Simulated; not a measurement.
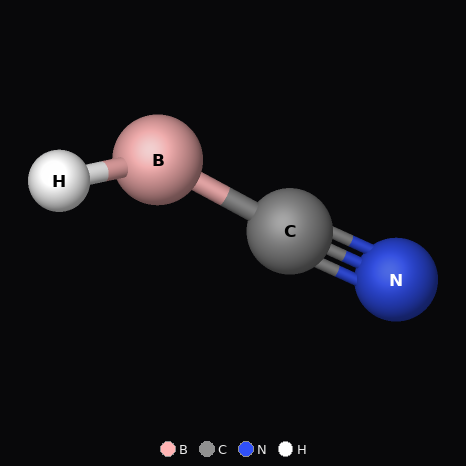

The species is neutral and a spin doublet. Computed geometry: PBE0-D4/def2-TZVP optimisation. No frequency run is at hand to confirm it as a minimum.

What does the picture show?

The molecule is CHBN. SMILES: `[BH]C#N`. Among its groups: nitrile, B–H bond. It is an open-shell species. All atoms lie on one plane. Coordination: 1 B bent; 1 C linear.

More results for the same structure follow; atom numbers are the same in all pictures, views and colours differ.

Shape

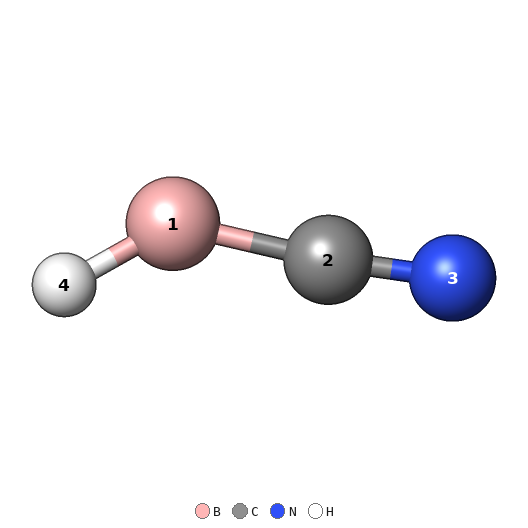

Numbered structure. No frequency run is at hand to confirm it as a minimum.

List the bonds and their lengths.

| bond | length (Å) | order |
| --- | --- | --- |
| B1–C2 | 1.477 | single |
| B1–H4 | 1.180 | single |
| C2–N3 | 1.162 | triple |

Dipole moment

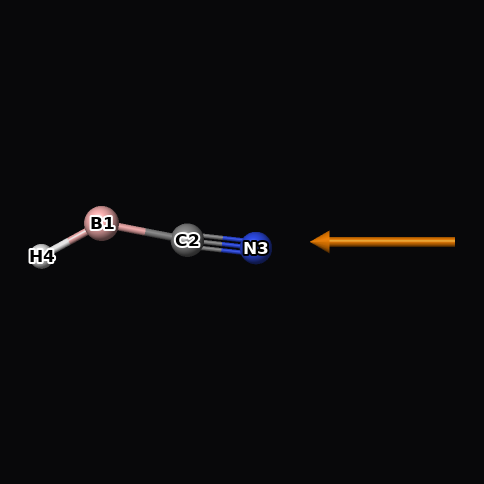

The arrow beside the molecule shows the direction of the dipole moment, from the negative to the positive end (its length means nothing). No frequency run is at hand to confirm it as a minimum. Level of theory: UKS PBE0-D4/def2-TZVP.

**How large is the dipole moment?**

2.63 D; it points from the side of N3 to the side of H4 (the outermost atoms at the two ends).

Electronic properties

No frequency run is at hand to confirm it as a minimum. Properties computed with UKS B3LYP-D4/def2-TZVPP.

**Estimate the ⟨S²⟩ of the determinant.**

0.757.

Charges

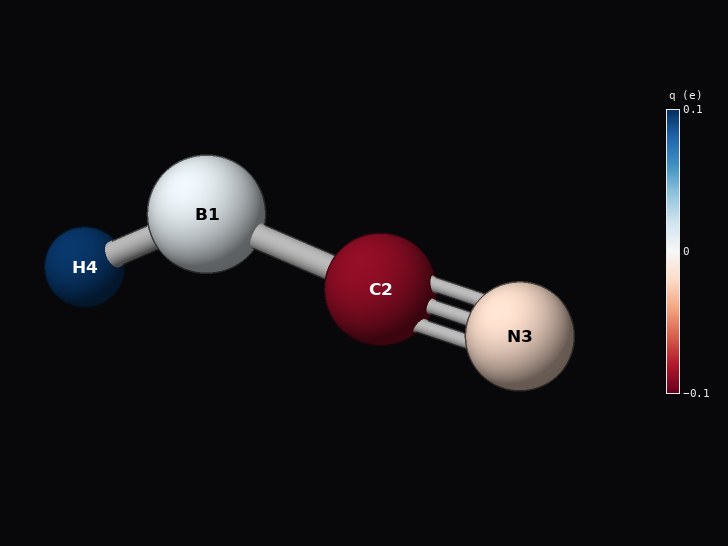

Atoms are coloured by their Mulliken charges. No frequency run is at hand to confirm it as a minimum. Method: UKS PBE0-D4/def2-TZVP.

Give the Mulliken charges atom by atom.

```
atom  value (e)
  B1       0.01
  C2      −0.09
  N3      −0.02
  H4       0.10
```

Mulliken values depend strongly on the basis set and can even reverse the polarity of a bond.

Wall-clock times with 4 atoms in the input: B3LYP-D4/def2-TZVPP, 1.4 s; PBE0-D4/def2-TZVP relaxation, 22 s. They ran on 2 threads of Arm Neoverse V2. Launch command: `dft run in.yaml --threads 2 --pin off --events-out ev --progress --plain --max-ram 4352MiB`. Each time covers all that its run computed. The hosts were shared with other jobs. The program was a development build.
